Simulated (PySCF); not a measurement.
# Run report: C$_{2}$H$_{10}$AsGa, NMR shielding calculation

System: C$_{2}$H$_{10}$AsGa.
Method: GIAO PBE0/6-31G* NMR shielding, non-relativistic, gas phase (PySCF 2.14.0).

The geometry comes from this level: GFN2-xTB. It belongs to a series of runs on one base structure; here: PBE0/6-31G*; conv 1e-08. Figures and captions count atoms from 1; the log counts them from 0 in places.

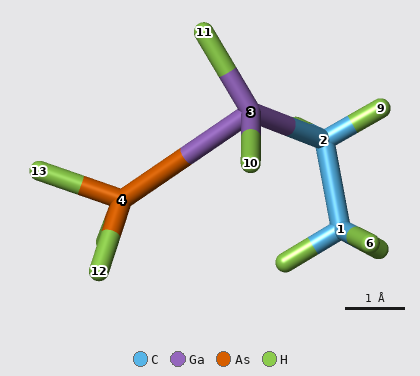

Figure 1. The input geometry (stick view, seen at a tilt; atoms are numbered from 1 in the order of the input). Sticks mark near contacts. Bond lengths as drawn: As–Ga 2.84 Å, As–H 1.49 to 1.50 Å, C–C 1.53 Å, C–Ga 2.03 Å, C–H 1.09 to 1.10 Å and Ga–H 1.58 Å.

## Input file
```
{"job": {"kind": "nmr", "xc": "PBE0", "basis": "6-31G*", "pop": true, "scf": {"conv": 1e-08}}, "charge": 0, "multiplicity": 1}
C     -1.548886    -0.205188    -0.977598
C     -1.487542    -0.063495     0.549370
Ga     0.021186     1.224701     0.991536
As     2.063131    -0.505749     0.055553
H     -2.318447    -0.911223    -1.291181
H     -1.760754     0.761509    -1.439605
H     -0.582197    -0.554719    -1.367017
H     -1.283731    -1.046300     1.000551
H     -2.473052     0.240803     0.922044
H      0.455466     2.321254    -0.057271
H      0.659489     1.440944     2.418085
H      2.782361    -0.083731    -1.180827
H      3.363405    -0.687909     0.759091
H      2.108892    -1.931370    -0.404898
```

The first line tells a small driver script what to run in PySCF; the rest is the geometry in Å.

Hardware: 1 CPU thread, shared host.

Run as:
```bash
OMP_NUM_THREADS=1 python <driver script> task.json out
```

## The program's output
```
final grid: 102504 points
cycle   1  E = -4241.6566909750  dE = -1.295e+00  |g| = 5.698e-01  |ddm| = 3.114e+00
cycle   2  E = -4241.6287918873  dE =  2.790e-02  |g| = 7.072e-01  |ddm| = 9.291e-01
cycle   3  E = -4241.7114361469  dE = -8.264e-02  |g| = 4.217e-02  |ddm| = 5.373e-01
cycle   4  E = -4241.7118446988  dE = -4.086e-04  |g| = 1.425e-02  |ddm| = 5.774e-02
cycle   5  E = -4241.7118890645  dE = -4.437e-05  |g| = 4.028e-03  |ddm| = 1.521e-02
cycle   6  E = -4241.7118930496  dE = -3.985e-06  |g| = 9.136e-04  |ddm| = 4.223e-03
cycle   7  E = -4241.7118932429  dE = -1.933e-07  |g| = 1.412e-04  |ddm| = 9.849e-04
cycle   8  E = -4241.7118932465  dE = -3.558e-09  |g| = 6.424e-05  |ddm| = 1.769e-04
converged SCF energy = -4241.7118932465

GIAO shielding tensors (ppm)
atom      isotropic    diamagn.    paramagn.     s11        s22        s33       span
  0 C      176.990     247.900     -70.911    167.223    171.795    191.951     24.728
  1 C      184.030     240.857     -56.827    174.993    185.355    191.743     16.750
  2 Ga    1587.405    2640.382   -1052.977   1487.126   1593.183   1681.905    194.780
  3 As    2011.433    2876.963    -865.530   1971.800   2020.568   2041.931     70.131
  4 H       30.916      29.856       1.060     25.877     28.263     38.608     12.731
  5 H       30.696      30.178       0.518     26.605     28.912     36.572      9.968
  6 H       31.380      31.661      -0.281     25.442     33.425     35.274      9.832
  7 H       31.412      29.247       2.165     28.047     29.303     36.885      8.838
  8 H       31.451      28.546       2.905     26.172     29.290     38.889     12.717
  9 H       26.530      28.859      -2.329     19.902     23.488     36.199     16.298
 10 H       26.319      27.943      -1.624     19.127     22.753     37.077     17.949
 11 H       29.566      29.156       0.410     22.581     23.253     42.864     20.282
 12 H       29.682      28.363       1.319     22.548     22.958     43.539     20.990
 13 H       29.569      29.334       0.234     22.521     23.595     42.589     20.068
```

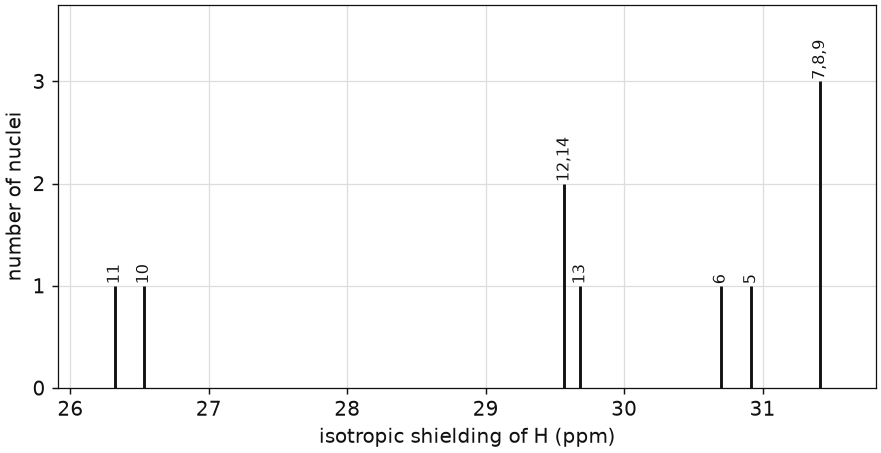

Figure 2. Isotropic shieldings of the hydrogen nuclei in this fixed geometry, labelled by atom number; shielding grows to the right, so chemical shift grows to the left. The least shielded is H11 (26.3 ppm), the most shielded H9 (31.5 ppm).

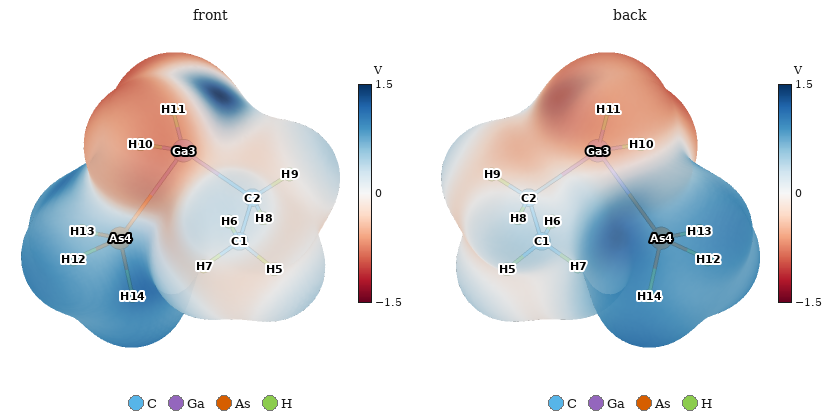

Figure 3. The molecular electrostatic potential painted on the density surface at 0.002 e/bohr³, seen at a tilt and from behind; red is negative and blue positive.

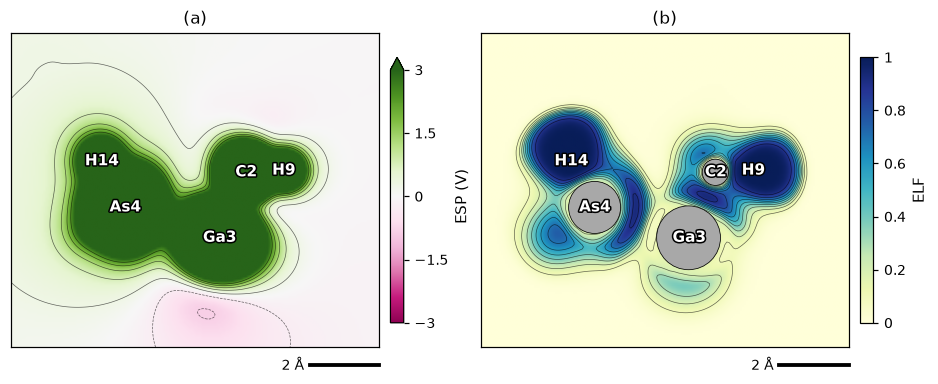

Figure 4. (a) electrostatic potential; (b) ELF on the plane of atoms C2, Ga3 and As4. Grey discs, where drawn, cover atomic cores. The plane passes through C, Ga, As and H nuclei. C–Ga (2.03 Å): the ELF peaks at about 0.95 in the valence shell of C, 0.7 Å from its nucleus, and is about 0.55 at the midpoint. C–H (1.10 Å): the ELF climbs to about 1 towards the hydrogen, as it does in any bond to H; a covalent bond by its length. As–H (1.50 Å): the ELF climbs to about 1 towards the hydrogen.

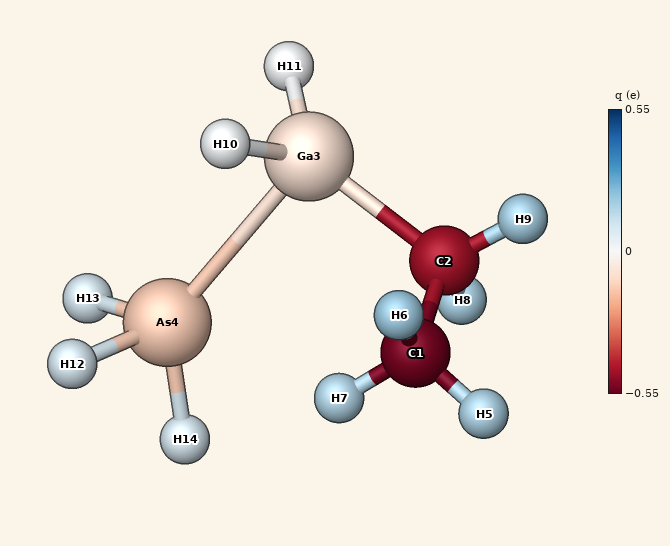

Figure 5. Mulliken charges, as the colour of each atom (ball-and-stick view, seen at a tilt; atoms are numbered from 1 in the order of the input). By element: C −0.52 to −0.46, Ga −0.08, As −0.13 and H +0.01 to +0.20 e.

## Results in brief

```csv
quantity,value
outcome,converged
total energy,−4241.711893 hartree
HOMO,−7.08 eV
LUMO,−0.39 eV
dipole moment,2.74 D
"isotropic shielding, C",177.0 to 184.0 ppm
"isotropic shielding, Ga",1587.4 ppm
"isotropic shielding, As",2011.4 ppm
"isotropic shielding, H",26.3 to 31.5 ppm
wall time,24 s
peak memory,0.65 GiB
```

Settings chosen away from the usual ones: PBE0/6-31G*; conv 1e-08. Spin–orbit coupling is left out, which matters for the heavy atoms.

Hardware used: one thread of Intel Xeon at 2.7 GHz. The machine was shared with other jobs.
